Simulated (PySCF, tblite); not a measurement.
**C₅H₁₃BSSi: geometry, infrared bands and NMR shifts**

What infrared bands and NMR shifts should C₅H₁₃BSSi (`CBC1(CS[SiH3])CC1`) show?

Programs: tblite 0.8.0 and PySCF 2.14.0, with density-fitted response routines of our own. Each step states its level of theory. These are calculated values for one molecule in the gas phase, unless marked as measured. Atoms are numbered from 0 throughout.

## 1. Starting geometry

21 atoms, charge 0, multiplicity 1; geometry from: force field or distance geometry start.

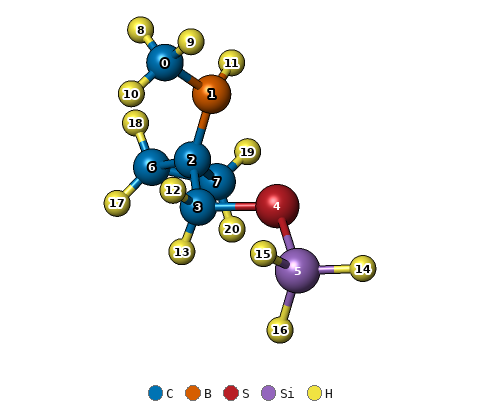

As it starts; carbon blue, boron orange, sulfur red, silicon purple, hydrogen yellow, atoms numbered.

## 2. Relaxing the molecule with GFN2-xTB

The job: settings as JSON, then the geometry in Å.

```
{"job": {"kind": "relax", "xc": "GFN2-xTB", "basis": "xTB"}, "charge": 0, "multiplicity": 1}
C     -2.053500     1.173300     1.274300
B     -1.391400     1.009800    -0.170100
C     -0.689000    -0.400800    -0.417300
C      0.605800    -0.580100     0.313100
S      1.672300     0.760800    -0.291200
Si     3.610200     0.716500     0.609500
C     -1.509100    -1.556800    -0.892400
C     -0.581700    -0.875200    -1.854400
H     -3.138800     1.044200     1.104400
H     -1.777800     2.170300     1.652200
H     -1.739500     0.393400     1.986100
H     -2.042000     1.424300    -1.074100
H      0.398600    -0.360600     1.393300
H      1.052700    -1.582600     0.209200
H      4.434800     1.812500     0.044000
H      3.424800     0.933100     2.054700
H      4.196800    -0.607600     0.297100
H     -1.269300    -2.564400    -0.472300
H     -2.608600    -1.317300    -0.965700
H     -0.973800    -0.215100    -2.652200
H      0.369500    -1.360500    -2.148700
```

The run is started by

```console
$ OMP_NUM_THREADS=1 python probes_run.py task.json out
```

The driver reads the jobs from task.json and runs them one after another.

Standard output:

```text
step      E/eV     max force
  0    -639.54441    2.402
  1    -639.80700    1.816
  2    -640.00159    1.007
  3    -640.06180    0.636
  4    -640.10007    0.408
  5    -640.12417    0.385
  6    -640.14424    0.353
  7    -640.16139    0.309
  8    -640.17998    0.380
  9    -640.19670    0.381
 10    -640.20929    0.263
 11    -640.21683    0.190
 12    -640.22294    0.205
 13    -640.22878    0.194
 14    -640.23361    0.151
 15    -640.23782    0.149
 16    -640.24222    0.191
 17    -640.24720    0.241
 18    -640.25237    0.196
 19    -640.25712    0.152
 20    -640.26146    0.149
 21    -640.26598    0.203
 22    -640.27126    0.238
 23    -640.27716    0.195
 24    -640.28363    0.181
 25    -640.29119    0.228
 26    -640.29944    0.222
 27    -640.30687    0.207
 28    -640.31318    0.156
 29    -640.31887    0.199
 30    -640.32380    0.172
 31    -640.32743    0.111
 32    -640.32991    0.115
 33    -640.33223    0.119
 34    -640.33482    0.164
 35    -640.33752    0.143
 36    -640.34037    0.136
 37    -640.34363    0.159
 38    -640.34708    0.132
 39    -640.35015    0.145
 40    -640.35254    0.108
 41    -640.35410    0.105
 42    -640.35534    0.101
 43    -640.35655    0.095
 44    -640.35791    0.088
 45    -640.35922    0.107
 46    -640.36076    0.085
 47    -640.36201    0.077
 48    -640.36300    0.071
 49    -640.36397    0.076
 50    -640.36534    0.101
 51    -640.36729    0.114
 52    -640.36966    0.123
 53    -640.37194    0.109
 54    -640.37404    0.109
 55    -640.37619    0.099
 56    -640.37843    0.114
 57    -640.38037    0.097
 58    -640.38165    0.114
 59    -640.38304    0.119
 60    -640.38456    0.100
 61    -640.38649    0.108
 62    -640.38854    0.148
 63    -640.39118    0.136
 64    -640.39377    0.111
 65    -640.39575    0.079
 66    -640.39716    0.095
 67    -640.39829    0.083
 68    -640.39982    0.096
 69    -640.40275    0.092
 70    -640.40487    0.101
 71    -640.40670    0.097
 72    -640.40800    0.075
 73    -640.40956    0.093
 74    -640.41159    0.117
 75    -640.41411    0.190
 76    -640.41682    0.208
 77    -640.41964    0.169
 78    -640.42267    0.176
 79    -640.42608    0.125
 80    -640.42895    0.131
 81    -640.43004    0.065
 82    -640.43115    0.068
 83    -640.43243    0.079
 84    -640.43389    0.087
 85    -640.43546    0.090
 86    -640.43689    0.101
 87    -640.43813    0.072
 88    -640.43915    0.096
 89    -640.44032    0.090
 90    -640.44154    0.077
 91    -640.44239    0.069
 92    -640.44293    0.053
 93    -640.44352    0.046
 94    -640.44411    0.048
 95    -640.44459    0.055
 96    -640.44490    0.040
 97    -640.44511    0.042
 98    -640.44532    0.030
 99    -640.44559    0.028
100    -640.44584    0.028
101    -640.44601    0.028
102    -640.44613    0.023
103    -640.44627    0.025
104    -640.44643    0.031
105    -640.44657    0.024
106    -640.44666    0.025
107    -640.44674    0.024
108    -640.44684    0.022
109    -640.44696    0.024
110    -640.44708    0.026
111    -640.44718    0.024
112    -640.44728    0.020
113    -640.44741    0.022
114    -640.44757    0.026
115    -640.44771    0.028
116    -640.44782    0.025
117    -640.44791    0.024
118    -640.44800    0.021
119    -640.44809    0.021
120    -640.44820    0.025
121    -640.44829    0.022
122    -640.44836    0.015
123    -640.44843    0.017
124    -640.44848    0.017
125    -640.44853    0.017
126    -640.44860    0.019
127    -640.44869    0.018
128    -640.44878    0.015
129    -640.44884    0.014
130    -640.44890    0.016
131    -640.44896    0.018
132    -640.44902    0.015
133    -640.44910    0.019
134    -640.44919    0.022
135    -640.44933    0.030
136    -640.44953    0.034
137    -640.44977    0.028
138    -640.44997    0.032
139    -640.45011    0.029
140    -640.45025    0.027
141    -640.45041    0.030
142    -640.45059    0.029
143    -640.45075    0.025
144    -640.45089    0.026
145    -640.45105    0.026
146    -640.45121    0.025
147    -640.45133    0.023
148    -640.45142    0.022
149    -640.45151    0.019
150    -640.45164    0.020
151    -640.45179    0.025
152    -640.45187    0.026
153    -640.45194    0.017
154    -640.45198    0.012
155    -640.45201    0.012
156    -640.45203    0.009
```

The steps of the relaxation: (not every step is listed)

| step | energy from step 0 (eV) | largest force (eV/Å) |
| --- | --- | --- |
| 0 | 0.0000 | 2.4020 |
| 1 | -0.2626 | 1.8157 |
| 2 | -0.4572 | 1.0073 |
| 3 | -0.5174 | 0.6362 |
| 4 | -0.5557 | 0.4078 |
| 5 | -0.5798 | 0.3854 |
| 6 | -0.5998 | 0.3527 |
| 7 | -0.6170 | 0.3093 |
| 8 | -0.6356 | 0.3802 |
| 22 | -0.7269 | 0.2381 |
| 36 | -0.7960 | 0.1356 |
| 50 | -0.8209 | 0.1008 |
| 64 | -0.8494 | 0.1105 |
| 78 | -0.8783 | 0.1763 |
| 92 | -0.8985 | 0.0526 |
| 106 | -0.9022 | 0.0255 |
| 120 | -0.9038 | 0.0250 |
| 134 | -0.9048 | 0.0224 |
| 148 | -0.9070 | 0.0218 |
| 151 | -0.9074 | 0.0252 |
| 152 | -0.9075 | 0.0256 |
| 153 | -0.9075 | 0.0171 |
| 154 | -0.9076 | 0.0124 |
| 155 | -0.9076 | 0.0122 |
| 156 | -0.9076 | 0.0094 |

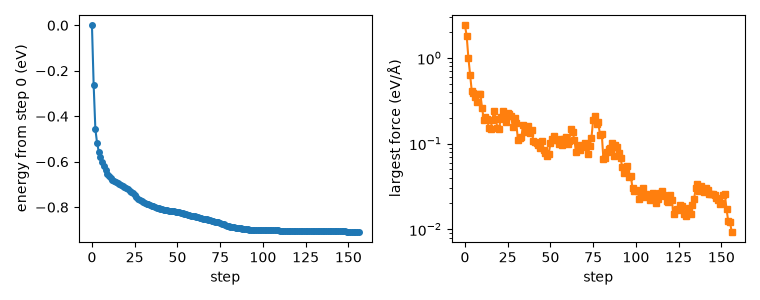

Energy and largest force along the relaxation.

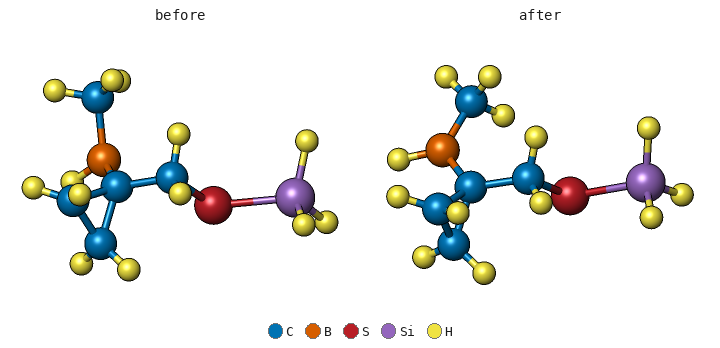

Before and after, at one scale.

Distances of close pairs at the start and the end, largest changes first:

| bond | before (Å) | after (Å) | change (Å) |
| --- | --- | --- | --- |
| C6–H18 | 1.128 | 1.079 | -0.049 |
| B1–C2 | 1.595 | 1.554 | -0.041 |
| C6–H17 | 1.118 | 1.080 | -0.037 |
| Si5–H14 | 1.484 | 1.450 | -0.034 |
| C2–C6 | 1.495 | 1.527 | +0.032 |
| C3–H12 | 1.122 | 1.090 | -0.031 |
| C7–H19 | 1.107 | 1.078 | -0.029 |
| C7–H20 | 1.108 | 1.080 | -0.028 |

The next job starts from the end point, and lists it.

## 3. Vibrational analysis with GFN2-xTB

The job: settings as JSON, then the geometry in Å.

```
{"job": {"kind": "ir", "xc": "GFN2-xTB", "basis": "xTB"}, "charge": 0, "multiplicity": 1}
C     -1.680582     1.502920     1.190605
B     -1.886830     0.560050    -0.048214
C     -0.782936    -0.434688    -0.502679
C      0.551206    -0.453635     0.207975
S      1.524512     1.062039    -0.182541
Si     3.319523     0.619967     0.885466
C     -1.236738    -1.793350    -1.031037
C     -0.708798    -0.790050    -1.982541
H     -2.559129     2.083019     1.460284
H     -0.875493     2.205320     0.974235
H     -1.359066     0.954042     2.075084
H     -2.886663     0.586680    -0.662016
H      0.422591    -0.484461     1.290159
H      1.159909    -1.303479    -0.104589
H      4.157823     1.780002     0.655451
H      2.986569     0.418943     2.292945
H      3.884042    -0.613062     0.342536
H     -0.625739    -2.648335    -0.780704
H     -2.295598    -2.001454    -1.030165
H     -1.395365    -0.299248    -2.653817
H      0.277843    -0.934276    -2.396907
```

Standard output:

```text
mode    cm-1     km/mol
  1      10.6      1.21
  2      46.8      3.59
  3      71.8      1.51
  4      94.6      1.42
  5     110.1      0.74
  6     111.3      1.25
  7     149.5      0.04
  8     236.5      0.06
  9     284.5      0.45
 10     341.3      1.22
 11     392.6      0.24
 12     410.7      2.28
 13     526.2     46.87
 14     533.8     49.55
 15     559.4     39.74
 16     569.2      7.28
 17     714.7     24.19
 18     735.7     58.62
 19     739.7    145.98
 20     772.5    448.87
 21     798.9      9.95
 22     801.4    196.51
 23     854.3     24.84
 24     858.0    106.37
 25     895.2     22.44
 26     903.6      2.75
 27     927.7     17.59
 28     952.6      2.03
 29     986.6     24.44
 30    1023.8     14.90
 31    1055.4      5.80
 32    1060.7      1.73
 33    1146.4      0.36
 34    1151.9      1.19
 35    1158.0    144.29
 36    1239.7     17.47
 37    1283.7     27.04
 38    1349.2     49.31
 39    1379.7     33.79
 40    1438.4      0.21
 41    1450.2      2.57
 42    1482.2      3.57
 43    1483.9      4.89
 44    1495.6      2.00
 45    2274.6    318.71
 46    2294.2    148.80
 47    2386.0    223.40
 48    2613.2    147.80
 49    2953.5     23.33
 50    2970.6     17.45
 51    2998.7     23.12
 52    3013.9     25.10
 53    3042.6     46.50
 54    3076.9     22.72
 55    3086.2     13.17
 56    3095.7     25.11
 57    3110.3     43.59
```

Which atoms move in the most intense modes:

| cm⁻¹ | km/mol | atoms |
| --- | --- | --- |
| 740 | 146.0 | H14 58 %, H15 21 %, H16 15 % |
| 772 | 448.9 | H14 32 %, H16 24 %, H15 22 % |
| 801 | 196.5 | H16 47 %, H15 46 % |
| 1158 | 144.3 | B1 35 %, H11 30 % |
| 2275 | 318.7 | H16 60 %, H15 36 % |
| 2294 | 148.8 | H15 61 %, H16 37 % |
| 2386 | 223.4 | H14 97 % |
| 2613 | 147.8 | H11 92 % |

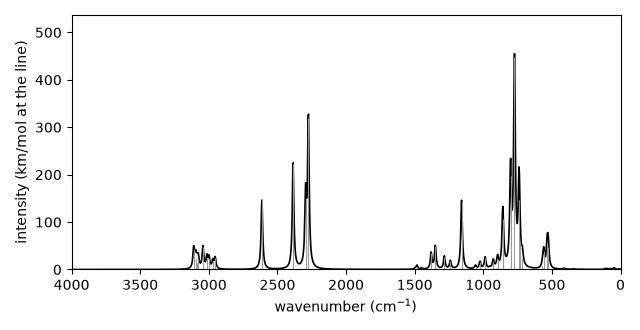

The infrared spectrum from these modes, unscaled. Lines are broadened to a width of 14 cm⁻¹ (Lorentzian).

## 4. NMR shieldings: PBE0/pcSseg-1

The job, as its differences from that of step 3:

```diff
@@ -1,2 +1,2 @@
-{"job": {"kind": "ir", "xc": "GFN2-xTB", "basis": "xTB"}, "charge": 0, "multiplicity": 1}
+{"job": {"kind": "nmr", "xc": "PBE0", "basis": "pcSseg-1"}, "charge": 0, "multiplicity": 1}
 C     -1.680582     1.502920     1.190605
```

Level: GIAO PBE0/pcSseg-1 NMR shielding, non-relativistic, gas phase.

Standard output:

```text
coarse grid: 17824 points
cycle   1  E = -910.1730793270  dE =  7.372e-01  |g| = 4.255e-01  |ddm| = 4.022e+00
cycle   2  E = -910.1672958869  dE =  5.783e-03  |g| = 4.620e-01  |ddm| = 9.914e-01
cycle   3  E = -910.2251591369  dE = -5.786e-02  |g| = 5.047e-02  |ddm| = 5.717e-01
cycle   4  E = -910.2255891549  dE = -4.300e-04  |g| = 2.881e-02  |ddm| = 8.993e-02
cycle   5  E = -910.2257939366  dE = -2.048e-04  |g| = 5.874e-03  |ddm| = 3.472e-02
cycle   6  E = -910.2258018096  dE = -7.873e-06  |g| = 1.692e-03  |ddm| = 6.591e-03
final grid: 160760 points
cycle   7  E = -910.2742850172  dE = -5.380e-05  |g| = 9.537e-03  |ddm| = 3.746e-02
cycle   8  E = -910.2742723623  dE =  1.265e-05  |g| = 1.187e-02  |ddm| = 2.005e-02
cycle   9  E = -910.2743082704  dE = -3.591e-05  |g| = 1.023e-03  |ddm| = 1.207e-02
cycle  10  E = -910.2743085333  dE = -2.629e-07  |g| = 2.852e-04  |ddm| = 1.526e-03
cycle  11  E = -910.2743085526  dE = -1.932e-08  |g| = 7.350e-05  |ddm| = 3.080e-04
cycle  12  E = -910.2743085539  dE = -1.260e-09  |g| = 2.399e-05  |ddm| = 9.991e-05
cycle  13  E = -910.2743085541  dE = -1.469e-10  |g| = 4.804e-06  |ddm| = 2.891e-05
converged SCF energy = -910.2743085541

GIAO shielding tensors (ppm)
atom      isotropic    diamagn.    paramagn.     s11        s22        s33       span
  0 C      174.667     253.183     -78.516    148.281    182.238    193.482     45.201
  1 B       13.529     190.611    -177.082    -63.537     -8.208    112.333    175.870
  2 C      158.608     252.533     -93.925     99.928    168.796    207.099    107.171
  3 C      141.673     253.357    -111.684    114.647    144.920    165.453     50.806
  4 S      691.190    1060.818    -369.628    559.761    600.599    913.210    353.448
  5 Si     405.193     880.654    -475.460    356.900    395.606    463.074    106.175
  6 C      164.700     253.479     -88.778    130.700    171.693    191.707     61.007
  7 C      167.153     252.156     -85.003    130.048    176.176    195.235     65.187
  8 H       30.248      28.921       1.328     26.165     27.576     37.004     10.839
  9 H       29.881      31.932      -2.051     23.271     31.440     34.931     11.659
 10 H       30.644      32.418      -1.774     25.716     31.308     34.909      9.193
 11 H       24.790      31.375      -6.585     19.533     25.858     28.980      9.447
 12 H       28.214      35.627      -7.413     23.797     28.313     32.534      8.737
 13 H       30.166      35.554      -5.387     23.285     32.563     34.651     11.366
 14 H       27.247      28.980      -1.733     23.565     24.522     33.653     10.088
 15 H       27.150      29.679      -2.529     22.898     25.598     32.955     10.057
 16 H       27.264      29.591      -2.327     22.949     25.683     33.160     10.211
 17 H       30.824      32.351      -1.527     24.856     29.232     38.383     13.527
 18 H       30.519      31.342      -0.822     24.361     26.487     40.711     16.351
 19 H       30.513      31.620      -1.107     24.816     26.382     40.339     15.523
 20 H       30.635      32.294      -1.659     25.101     29.258     37.546     12.444
```

It took 80 s on 1 thread of Arm Neoverse N1, shared host; peak memory 0.89 GiB.

The references, computed at this level on geometries of the same kind, shield at (ppm): ¹H TMS 31.72, ¹³C TMS 186.9, ²⁹Si TMS 349.2, ¹¹B BF3·OEt2 100.1, ³³S CS2 504. Their shielding less the atom's gives the shift. The references are single molecules in the gas phase. Atoms listed in one row are averaged.

| atoms | environment | σ (ppm) | δ (ppm) | δ scaled to CDCl3 |
| --- | --- | --- | --- | --- |
| C3 | sp3 CH2 bonded to S | 141.7 | 45.3 | 37.8 |
| C2 | three-membered-ring carbon | 158.6 | 28.3 | 25.7 |
| C6, C7 | three-membered-ring carbon | 165.9 | 21.0 | 18.6 |
| C0 | methyl carbon bonded to B | 174.7 | 12.3 | 10.0 |
| H11 | hydrogen on a boron bonded to 2 C | 24.79 | 6.93 | – |
| H14, H15, H16 | hydrogen on a silicon bonded to S | 27.22 | 4.50 | – |
| H12, H13 | hydrogen on an sp3 CH2 bonded to S | 29.19 | 2.53 | 2.49 |
| H8, H9, H10 | hydrogen on a methyl carbon bonded to B | 30.26 | 1.46 | 1.48 |
| H18, H19 | hydrogen on a three-membered-ring carbon | 30.52 | 1.20 | 1.24 |
| H17, H20 | hydrogen on a three-membered-ring carbon | 30.73 | 0.99 | 1.04 |
| B1 | boron bonded to 2 C, H | 13.5 | 86.5 | – |
| S4 | sulfur bonded to C, Si | 691 | -187 | – |
| Si5 | silicon bonded to S, 3 H | 405.2 | -56.0 | – |

The scaled column applies a straight-line fit of computed shieldings to shifts measured in CDCl3, with any fitted terms for Cl, Br or S neighbours (root-mean-square error 0.16 ppm for H, 1.9 ppm for C).

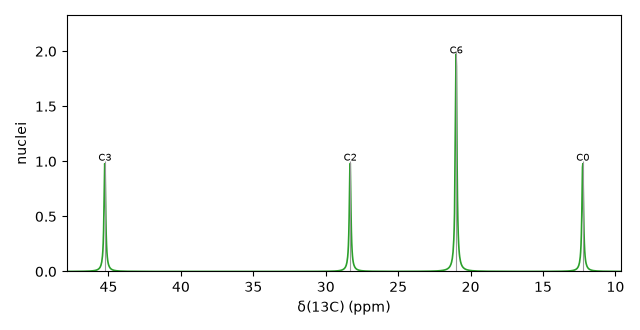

¹³C lines at the computed shifts, without couplings. Lines are broadened to a width of 0.13 ppm (Lorentzian).

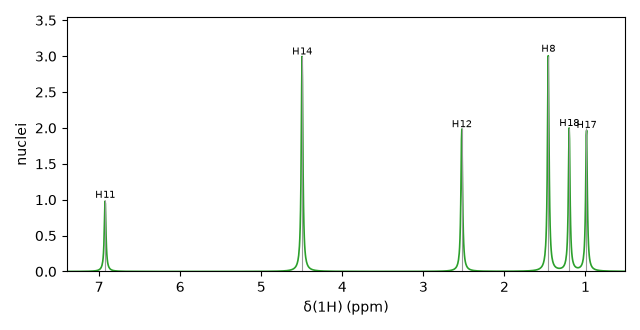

¹H lines at the computed shifts, without couplings. Lines are broadened to a width of 0.02 ppm (Lorentzian).

Charges from the same density, by scheme (e):

| atoms | Mulliken | IAO | Hirshfeld | ESP fit |
| --- | --- | --- | --- | --- |
| C0 | -0.54 | -0.58 | -0.20 | -0.70 |
| B1 | 0.43 | 0.17 | 0.17 | 0.52 |
| C2 | -0.60 | -0.12 | -0.07 | 0.10 |
| C3 | -0.24 | -0.31 | -0.06 | -0.68 |
| S4 | -0.29 | -0.20 | -0.08 | -0.25 |
| Si5 | 0.48 | 0.54 | 0.29 | 0.35 |
| C6, C7 | -0.14 | -0.26 | -0.08 | -0.28 |

Mulliken charges:

C0 -0.54; B1 0.43; C2 -0.60; C3 -0.24; S4 -0.29; Si5 0.48; C6 -0.15; C7 -0.13; H8 0.13; H9 0.15; H10 0.12; H11 0.01; H12 0.16; H13 0.15; H14 -0.07; H15 -0.08; H16 -0.08; H17 0.13; H18 0.14; H19 0.14; H20 0.14

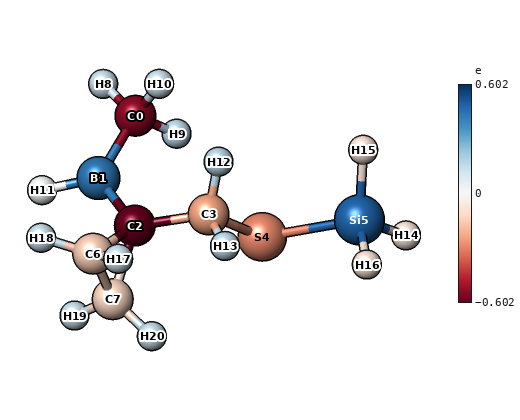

Mulliken charges, as colours on the atoms.

Mayer bond orders: C0–B1 1.07, B1–C2 0.94, C2–C3 1.04, C3–S4 1.00, S4–Si5 0.97, C2–C6 0.92, C6–C7 0.99, C7–C2 0.90.

Ring of atoms C2, C6, C7: NICS(0) -42.9, NICS(1) -7.6, NICS(1)zz -23.0 ppm (means of both faces).

In rings of three or four atoms NICS is ruled by the nearby σ bonds, so it says little on aromaticity.

## 5. Summary of results

| quantity | value |
| --- | --- |
| strongest single infrared mode (GFN2-xTB) | 772 cm⁻¹, 449 km/mol |
| zero-point energy (GFN2-xTB) | 102.2 kcal/mol |
| ¹³C shifts against TMS (PBE0/pcSseg-1, means over atoms taken as alike) | 45.3, 28.3, 21.0, 12.3 ppm |
| ¹H shifts against TMS (PBE0/pcSseg-1, means over atoms taken as alike) | 6.93, 4.50, 2.53, 1.46, 1.20, 0.99 ppm |
| ¹¹B shifts against BF3·OEt2 (PBE0/pcSseg-1) | 86.5 ppm |
| ³³S shifts against CS2 (PBE0/pcSseg-1) | -187 ppm |
| ²⁹Si shifts against TMS (PBE0/pcSseg-1) | -56.0 ppm |

The optimisation took 156 steps and gained 0.908 eV; among the close pairs (by a distance rule), C6–H18 changed most, from 1.128 to 1.079 Å. No mode is imaginary among the 57: a minimum at this level. The strongest single mode, at 772 cm⁻¹, has its largest shares on H14, H16 and H15 (the list is cut at 3 atoms). Unscaled tight-binding wavenumbers are off by several per cent, some by more. Its intensities can rank the bands wrongly. At PBE0/pcSseg-1: The largest span, 353 ppm, is at S4, where the paramagnetic term is -370 ppm.
